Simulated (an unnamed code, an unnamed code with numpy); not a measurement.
# Al2SbP (invented, CuAu-ordered zincblende type): doping and the phonons, part 2 of 2

Aim: how do added electrons or holes change the phonons of Al2SbP (invented, CuAu-ordered zincblende type)? The cell was relaxed beforehand at this level; its volume lies 3.2 % over that of the starting entry.

unnamed code; DFT LDA, scalar-relativistic, plane waves, PAW.

So far. Step 2 (Tighter thresholds): Little changed from the start: no atom moved by 0.005 Å and no cell edge by 0.1 %. The relaxed cell has a = 4.071, c = 5.777 Å (conventional setting).

## 7. Self-consistent run, charge -0.04 e/cell

File input.yaml:

```yaml
crystal:
  lattice:
    - [4.0711574223, 0.0, 0.0]
    - [0.0, 4.0711574223, 0.0]
    - [0.0, 0.0, 5.7774493459]
  atoms:
    - { symbol: P, position: [0.0, 0.0, 0.0] }
    - { symbol: Sb, position: [0.5, 0.5, 0.5] }
    - { symbol: Al, position: [0.0, 0.5, 0.222158027] }
    - { symbol: Al, position: [0.5, 0.0, 0.777841973] }
total_charge: -0.04
kpoints:
  mp_grid: { grid: [8, 8, 6] }
hamiltonian:
  xc: lda
scf:
  occupations: { method: fermi_dirac, width: 0.05 }
  n_extra_bands: 10
output:
  forces: true
  stress: true
  eigenvalues: true
  populations: true
```

On the command line:

```sh
$ dft run input.yaml --threads 4 --pin off --max-ram 8192MiB --backend cpu --events-out ev --progress --plain --runs-dir out
```

Numbers of over 12 decimals in the logs are rounded to 6 here.

Log:

```text
[...]
Crystal: 4 atoms, lattice volume = 95.757 Å³
Basis set: ecut = 420 eV, 1875 PW (Γ)
Bands: 24, of which v1, the nominal top of the filled ones, is band 13 counted from 1 (12 counted from 0)
Symmetry: 8 space group operations
[...]
k-points: 60 of 384 (time reversal used)
[...]
k-point 2: bands = [... 9 lower, 3.5609, 3.8587, 5.3778, 5.3778, 7.2877, 7.9099, 9.0739, 9.9807, ... 7 higher]
  k-point 59: bands = [... 9 lower, 2.6162, 2.6162, 2.8960, 2.9075, 9.7881, 9.8901, 10.7973, 10.7973, ... 7 higher]
--- Löwdin populations: 4 sites ---
  site symbol       q [e]
     0      P      5.2951
     1     Sb     15.0266
     2     Al      2.8014
     3     Al      2.8014
  spilling = 0.004430 (of n_electrons = 26.040000)
[key lines of the parts left out:]
SCF converged after 7 iterations
Free energy (F): -8088.495387 eV
Fermi energy:    6.995686 eV
P = ⅓ Tr σ = -0.1759 GPa (-1.759 kbar)
```

Elapsed: 3.6 s, on 4 threads of Arm Neoverse V2, shared host; peak memory 0.43 GiB.

## 8. Phonons, charge -0.04 e/cell

input.yaml, as its differences from that of step 7:

```diff
@@ -19,5 +19,4 @@
 output:
-  forces: true
-  stress: true
   eigenvalues: true
-  populations: true
+phonons:
+  method: dfpt
```

Log:

```text
[...]
Crystal: 4 atoms, lattice volume = 95.757 Å³
Basis set: ecut = 420 eV, 1875 PW (Γ), exchange–correlation on 60×60×80 points (8 copies of the dense FFT grid, shifted against one another)
Bands: 24, of which v1, the nominal top of the filled ones, is band 13 counted from 1 (12 counted from 0)
Symmetry: 8 space group operations
k-points: 100 of 384 (irreducible under 4 space group operations, time reversal used)
[...]
k-point 1: bands = [... 9 lower, 3.3978, 5.0229, 5.8160, 5.8160, 6.9193, 7.6050, 9.0868, 9.5101, ... 7 higher]
  k-point 2: bands = [... 9 lower, 3.5609, 3.8586, 5.3778, 5.3778, 7.2877, 7.9099, 9.0738, 9.9806, ... 7 higher]
  k-point 99: bands = [... 9 lower, 2.6162, 2.6162, 2.8960, 2.9075, 9.7881, 9.8901, 10.7973, 10.7973, ... 7 higher]
[...]
ASR residual: 1.317e-5 → 0.000e0 eV/Å²; symmetrization residual: 1.229e-5 eV/Å²
  ASR residual per site (eV/Å²): 1.32e-5 5.50e-6 1.02e-5 1.02e-5
[...]
[key lines of the parts left out:]
SCF converged after 11 iterations
Free energy (F): -8088.495389 eV
Fermi energy:    6.995711 eV
```

Wall time 31 s (4 threads); peak memory 0.93 GiB.

## 9. Self-consistent run, charge 0 e/cell

input.yaml, as its differences from that of step 8:

```diff
@@ -10,3 +10,2 @@
     - { symbol: Al, position: [0.5, 0.0, 0.777841973] }
-total_charge: -0.04
 kpoints:
@@ -19,4 +18,5 @@
 output:
+  forces: true
+  stress: true
   eigenvalues: true
-phonons:
-  method: dfpt
+  populations: true
```

Log:

```text
[...]
Crystal: 4 atoms, lattice volume = 95.757 Å³
Basis set: ecut = 420 eV, 1875 PW (Γ)
Bands: 23, of which v1, the nominal top of the filled ones, is band 13 counted from 1 (12 counted from 0)
Symmetry: 8 space group operations
[...]
k-points: 60 of 384 (time reversal used)
[...]
k-point 2: bands = [... 9 lower, 3.5588, 3.8642, 5.3937, 5.3937, 7.2918, 7.9087, 9.0922, 9.9954, ... 6 higher]
  k-point 59: bands = [... 9 lower, 2.6289, 2.6289, 2.9042, 2.9127, 9.7898, 9.9113, 10.8079, 10.8079, ... 6 higher]
--- Löwdin populations: 4 sites ---
  site symbol       q [e]
     0      P      5.2902
     1     Sb     15.0182
     2     Al      2.7899
     3     Al      2.7899
  spilling = 0.004301 (of n_electrons = 26.000000)
[key lines of the parts left out:]
SCF converged after 6 iterations
Free energy (F): -8088.769042 eV
Fermi energy:    6.366561 eV
P = ⅓ Tr σ = 0.0022 GPa (0.022 kbar)
```

Run time: 3.4 s. Hardware: 4 threads; peak memory 0.41 GiB; 13 s of CPU time.

At this level the gap is 0.55 eV on the k-mesh of the self-consistent run, which can miss the band edges.

## 10. Phonons, charge 0 e/cell

input.yaml, as its differences from that of step 9:

```diff
@@ -18,5 +18,4 @@
 output:
-  forces: true
-  stress: true
   eigenvalues: true
-  populations: true
+phonons:
+  method: dfpt
```

Log:

```text
[...]
Crystal: 4 atoms, lattice volume = 95.757 Å³
Basis set: ecut = 420 eV, 1875 PW (Γ), exchange–correlation on 60×60×80 points (8 copies of the dense FFT grid, shifted against one another)
Bands: 23, of which v1, the nominal top of the filled ones, is band 13 counted from 1 (12 counted from 0)
Symmetry: 8 space group operations
k-points: 100 of 384 (irreducible under 4 space group operations, time reversal used)
[...]
k-point 1: bands = [... 9 lower, 3.3976, 5.0281, 5.8301, 5.8301, 6.9231, 7.6062, 9.1007, 9.5259, ... 6 higher]
  k-point 2: bands = [... 9 lower, 3.5588, 3.8642, 5.3937, 5.3937, 7.2918, 7.9087, 9.0921, 9.9953, ... 6 higher]
  k-point 99: bands = [... 9 lower, 2.6289, 2.6289, 2.9042, 2.9126, 9.7897, 9.9113, 10.8079, 10.8079, ... 6 higher]
[...]
ASR residual: 3.042e-5 → 0.000e0 eV/Å²; symmetrization residual: 1.299e-5 eV/Å²
  ASR residual per site (eV/Å²): 6.59e-6 3.04e-5 8.68e-6 8.68e-6
[...]
[key lines of the parts left out:]
SCF converged after 9 iterations
Free energy (F): -8088.769043 eV
Fermi energy:    6.366512 eV
```

Elapsed: 28 s, on 4 threads; peak memory 0.92 GiB; 1.8 min of CPU time.

## 11. Self-consistent run, charge 0.04 e/cell

input.yaml, as its differences from that of step 10:

```diff
@@ -10,2 +10,3 @@
     - { symbol: Al, position: [0.5, 0.0, 0.777841973] }
+total_charge: 0.04
 kpoints:
@@ -18,4 +19,5 @@
 output:
+  forces: true
+  stress: true
   eigenvalues: true
-phonons:
-  method: dfpt
+  populations: true
```

Log:

```text
[...]
Crystal: 4 atoms, lattice volume = 95.757 Å³
Basis set: ecut = 420 eV, 1875 PW (Γ)
Bands: 23, of which v1, the nominal top of the filled ones, is band 13 counted from 1 (12 counted from 0)
Symmetry: 8 space group operations
[...]
k-points: 60 of 384 (time reversal used)
[...]
k-point 2: bands = [... 9 lower, 3.5685, 3.8663, 5.3832, 5.3832, 7.3036, 7.9242, 9.0893, 9.9937, ... 6 higher]
  k-point 59: bands = [... 9 lower, 2.6267, 2.6267, 2.9144, 2.9147, 9.7967, 9.9151, 10.8075, 10.8075, ... 6 higher]
--- Löwdin populations: 4 sites ---
  site symbol       q [e]
     0      P      5.2823
     1     Sb     15.0000
     2     Al      2.7833
     3     Al      2.7833
  spilling = 0.004283 (of n_electrons = 25.960000)
[key lines of the parts left out:]
SCF converged after 8 iterations
Free energy (F): -8089.011519 eV
Fermi energy:    5.972715 eV
P = ⅓ Tr σ = 0.1126 GPa (1.126 kbar)
```

Run time: 3.8 s. Hardware: 4 threads; peak memory 0.42 GiB; 14 s of CPU time.

## 12. Phonons, charge 0.04 e/cell

input.yaml, as its differences from that of step 11:

```diff
@@ -19,5 +19,4 @@
 output:
-  forces: true
-  stress: true
   eigenvalues: true
-  populations: true
+phonons:
+  method: dfpt
```

Log:

```text
[...]
Crystal: 4 atoms, lattice volume = 95.757 Å³
Basis set: ecut = 420 eV, 1875 PW (Γ), exchange–correlation on 60×60×80 points (8 copies of the dense FFT grid, shifted against one another)
Bands: 23, of which v1, the nominal top of the filled ones, is band 13 counted from 1 (12 counted from 0)
Symmetry: 8 space group operations
k-points: 100 of 384 (irreducible under 4 space group operations, time reversal used)
[...]
k-point 1: bands = [... 9 lower, 3.4055, 5.0300, 5.8202, 5.8202, 6.9357, 7.6195, 9.0977, 9.5244, ... 6 higher]
  k-point 2: bands = [... 9 lower, 3.5684, 3.8663, 5.3833, 5.3833, 7.3036, 7.9242, 9.0894, 9.9937, ... 6 higher]
  k-point 99: bands = [... 9 lower, 2.6267, 2.6267, 2.9143, 2.9148, 9.7967, 9.9152, 10.8075, 10.8075, ... 6 higher]
[...]
ASR residual: 2.026e-5 → 0.000e0 eV/Å²; symmetrization residual: 1.422e-5 eV/Å²
  ASR residual per site (eV/Å²): 2.03e-5 1.26e-5 1.32e-5 1.32e-5
[...]
[key lines of the parts left out:]
SCF converged after 11 iterations
Free energy (F): -8089.011521 eV
Fermi energy:    5.972735 eV
```

Wall time 30 s (4 threads); peak memory 0.92 GiB; 1.9 min of CPU time.

## 13. Self-consistent run, charge 0.16 e/cell

input.yaml, as its differences from that of step 12:

```diff
@@ -10,3 +10,3 @@
     - { symbol: Al, position: [0.5, 0.0, 0.777841973] }
-total_charge: 0.04
+total_charge: 0.16
 kpoints:
@@ -19,4 +19,5 @@
 output:
+  forces: true
+  stress: true
   eigenvalues: true
-phonons:
-  method: dfpt
+  populations: true
```

Log:

```text
[...]
Crystal: 4 atoms, lattice volume = 95.757 Å³
Basis set: ecut = 420 eV, 1875 PW (Γ)
Bands: 23, of which v1, the nominal top of the filled ones, is band 13 counted from 1 (12 counted from 0)
Symmetry: 8 space group operations
[...]
k-points: 60 of 384 (time reversal used)
[...]
k-point 2: bands = [... 9 lower, 3.6030, 3.8736, 5.3506, 5.3506, 7.3402, 7.9736, 9.0793, 9.9885, ... 6 higher]
  k-point 59: bands = [... 9 lower, 2.6218, 2.6218, 2.9163, 2.9488, 9.8182, 9.9277, 10.8068, 10.8068, ... 6 higher]
--- Löwdin populations: 4 sites ---
  site symbol       q [e]
     0      P      5.2611
     1     Sb     14.9460
     2     Al      2.7615
     3     Al      2.7615
  spilling = 0.004249 (of n_electrons = 25.840000)
[key lines of the parts left out:]
SCF converged after 8 iterations
Free energy (F): -8089.713981 eV
Fermi energy:    5.771648 eV
P = ⅓ Tr σ = 0.4790 GPa (4.790 kbar)
```

Run time: 3.8 s. Hardware: 4 threads; peak memory 0.42 GiB.

## 14. Phonons, charge 0.16 e/cell

input.yaml, as its differences from that of step 13:

```diff
@@ -19,5 +19,4 @@
 output:
-  forces: true
-  stress: true
   eigenvalues: true
-  populations: true
+phonons:
+  method: dfpt
```

Log:

```text
[...]
Crystal: 4 atoms, lattice volume = 95.757 Å³
Basis set: ecut = 420 eV, 1875 PW (Γ), exchange–correlation on 60×60×80 points (8 copies of the dense FFT grid, shifted against one another)
Bands: 23, of which v1, the nominal top of the filled ones, is band 13 counted from 1 (12 counted from 0)
Symmetry: 8 space group operations
k-points: 100 of 384 (irreducible under 4 space group operations, time reversal used)
[...]
k-point 1: bands = [... 9 lower, 3.4340, 5.0365, 5.7904, 5.7904, 6.9743, 7.6617, 9.0881, 9.5199, ... 6 higher]
  k-point 2: bands = [... 9 lower, 3.6029, 3.8736, 5.3506, 5.3506, 7.3402, 7.9736, 9.0793, 9.9885, ... 6 higher]
  k-point 99: bands = [... 9 lower, 2.6218, 2.6218, 2.9162, 2.9488, 9.8181, 9.9277, 10.8068, 10.8068, ... 6 higher]
[...]
ASR residual: 1.467e-5 → 0.000e0 eV/Å²; symmetrization residual: 1.588e-5 eV/Å²
  ASR residual per site (eV/Å²): 6.82e-6 7.11e-6 1.47e-5 1.47e-5
[...]
[key lines of the parts left out:]
SCF converged after 11 iterations
Free energy (F): -8089.713983 eV
Fermi energy:    5.771643 eV
```

It took 30 s on 4 threads; peak memory 0.92 GiB.

## 15. Ground state, charge 0.4 e/cell

input.yaml, as its differences from that of step 14:

```diff
@@ -10,3 +10,3 @@
     - { symbol: Al, position: [0.5, 0.0, 0.777841973] }
-total_charge: 0.16
+total_charge: 0.4
 kpoints:
@@ -19,4 +19,5 @@
 output:
+  forces: true
+  stress: true
   eigenvalues: true
-phonons:
-  method: dfpt
+  populations: true
```

Log:

```text
[...]
Crystal: 4 atoms, lattice volume = 95.757 Å³
Basis set: ecut = 420 eV, 1875 PW (Γ)
Bands: 23, of which v1, the nominal top of the filled ones, is band 13 counted from 1 (12 counted from 0)
Symmetry: 8 space group operations
[...]
k-points: 60 of 384 (time reversal used)
[...]
k-point 2: bands = [... 9 lower, 3.6592, 3.8804, 5.2963, 5.2963, 7.4076, 8.0644, 9.0685, 9.9808, ... 6 higher]
  k-point 59: bands = [... 9 lower, 2.6198, 2.6198, 2.9186, 3.0018, 9.8608, 9.9544, 10.8070, 10.8070, ... 6 higher]
--- Löwdin populations: 4 sites ---
  site symbol       q [e]
     0      P      5.2136
     1     Sb     14.8426
     2     Al      2.7182
     3     Al      2.7182
  spilling = 0.004198 (of n_electrons = 25.600000)
[key lines of the parts left out:]
SCF converged after 8 iterations
Free energy (F): -8091.071891 eV
Fermi energy:    5.551382 eV
P = ⅓ Tr σ = 1.2403 GPa (12.403 kbar)
```

Wall time 4 s (4 threads); peak memory 0.42 GiB.

## 16. Phonons, charge 0.4 e/cell

input.yaml, as its differences from that of step 15:

```diff
@@ -19,5 +19,4 @@
 output:
-  forces: true
-  stress: true
   eigenvalues: true
-  populations: true
+phonons:
+  method: dfpt
```

Log:

```text
[...]
Crystal: 4 atoms, lattice volume = 95.757 Å³
Basis set: ecut = 420 eV, 1875 PW (Γ), exchange–correlation on 60×60×80 points (8 copies of the dense FFT grid, shifted against one another)
Bands: 23, of which v1, the nominal top of the filled ones, is band 13 counted from 1 (12 counted from 0)
Symmetry: 8 space group operations
k-points: 100 of 384 (irreducible under 4 space group operations, time reversal used)
[...]
k-point 1: bands = [... 9 lower, 3.4798, 5.0402, 5.7406, 5.7406, 7.0456, 7.7387, 9.0711, 9.5203, ... 6 higher]
  k-point 2: bands = [... 9 lower, 3.6591, 3.8803, 5.2963, 5.2963, 7.4075, 8.0643, 9.0685, 9.9808, ... 6 higher]
  k-point 99: bands = [... 9 lower, 2.6198, 2.6198, 2.9185, 3.0018, 9.8607, 9.9544, 10.8069, 10.8069, ... 6 higher]
[...]
ASR residual: 2.506e-5 → 0.000e0 eV/Å²; symmetrization residual: 1.724e-5 eV/Å²
  ASR residual per site (eV/Å²): 3.86e-6 2.51e-5 1.06e-5 1.06e-5
[...]
[key lines of the parts left out:]
SCF converged after 11 iterations
Free energy (F): -8091.071892 eV
Fermi energy:    5.551336 eV
```

Wall time 30 s (4 threads); peak memory 0.93 GiB; 1.9 min of CPU time.

## 17. The series

This step: DFT LDA, scalar-relativistic, plane waves, PAW (unnamed code with numpy post-processing).

At the cell of the ground state; adiabatic phonons, no LO-TO term. Series, by row:

```tsv
cell charge x on a uniform background (positive: holes) (e/cell)	carriers (cm^-3)	pressure change (GPa)	gap between the band sets (eV)	Fermi level - valence top (eV)	largest force component (eV/Å)	highest Γ mode (cm⁻¹)	lowest optical Γ mode (cm⁻¹)	lowest mode off Γ (cm⁻¹)
-0.4	4.18e21	-1.41	0.6426	1.594	0.4119	376.2	90.5	-
-0.16	1.67e21	-0.661	0.6042	1.238	0.2197	383.2	93.6	-
-0.04	4.18e20	-0.177	0.563	0.9434	0.0606	389	94.4	-
0	0	0.001	0.5467	-	9.00e-4	390.2	93.5	-
0.04	4.18e20	0.112	0.5718	-0.0827	0.0484	388	95.1	-
0.16	1.67e21	0.478	0.6477	-0.2532	0.2108	382.1	95.2	-
0.4	4.18e21	1.239	0.7852	-0.4221	0.4986	374.6	90	-
```

Table of frequency by cell charge x on a uniform background (positive: holes):

```tsv
cell charge x on a uniform background (positive: holes) (e/cell)	highest Γ mode (cm⁻¹)	lowest optical Γ mode (cm⁻¹)
-0.400	376	90.5
-0.160	383	93.6
-0.040	389	94.4
0.000	390	93.5
0.040	388	95.1
0.160	382	95.2
0.400	375	90
```

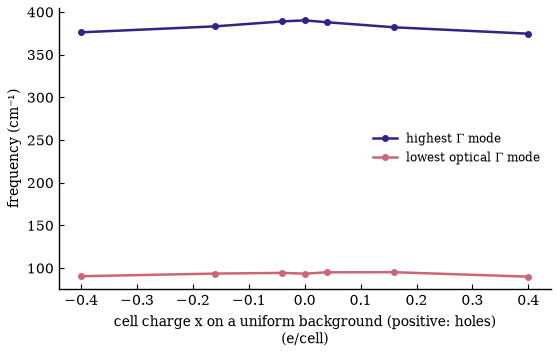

Frequency against cell charge x on a uniform background (positive: holes).

## 18. What came out

| Quantity | Value |
| --- | --- |
| cell charge x on a uniform background (positive: holes) (e/cell), first and last | -0.4 and 0.4 |
| pressure change (GPa), first and last | -1.41 and 1.239 |
| gap between the band sets (eV), first and last | 0.6426 and 0.7852 |
| Fermi level - valence top (eV), first and last | 1.594 and -0.4221 |
| largest force component (eV/Å), first and last | 0.4119 and 0.4986 |
| highest Γ mode (cm⁻¹), first and last | 376.2 and 374.6 |
| lowest optical Γ mode (cm⁻¹), first and last | 90.5 and 90 |

What this shows: With electrons at 4.2e21 cm⁻³ the highest zone-centre frequency falls by 3.6 %. With holes at 4.2e21 cm⁻³ the highest zone-centre frequency falls by 4.0 %. The highest zone-centre frequency goes from 390 to 375 cm⁻¹ at the last point. Frequencies are ranked by size, not followed by pattern, so where modes cross a single mode can soften far more than these figures show. In the members of the series only the zone centre was solved for the phonons. The ions stay at the places of the neutral crystal. The added charge is neutralised by a uniform background, so no dopant atoms are present, and the pressure of such a cell depends on that convention. Spin–orbit coupling is left out, which can shift and split bands of the heavier elements. The structure was built on a prototype and is not known to exist; its stability against other structures was not tested.

[Launcher and loader lines and one remark on files are left out of these logs.]

[Logs are printed without paths, hosts, clocks, repeated set-up lines and the standing remarks that a program may print on its own settings, such as how far it seeks lower states.]

[Hosts, paths, dates, database ids (printed as entryN), source tags and the programs' standing remarks are cut or masked in the printed files.]
